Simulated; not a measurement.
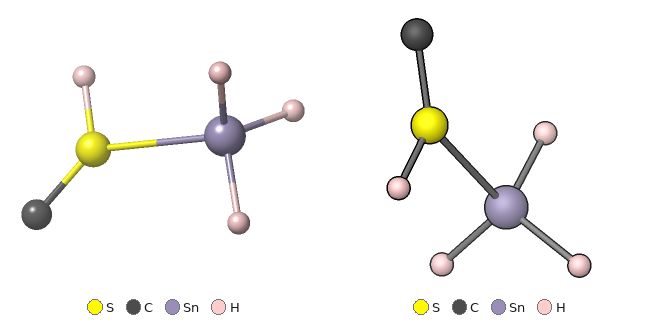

Both panels show the same species.

Computed geometry: PBE-D4/def2-SVP optimisation. No frequency run is at hand to confirm it as a minimum.

Identify the structure.

It has 7 atoms: 1 carbon, 4 hydrogen, 1 sulfur and 1 tin (CH₄SSn). This geometry has Cs symmetry. Coordination: 1 S trigonal planar; 1 Sn tetrahedral.

Timing: the run behind this (7 atoms in its input) took 8 s of wall time on 2 threads of Intel Xeon at 2.6 GHz. The host was shared, so the time is rough. The program was a development build.
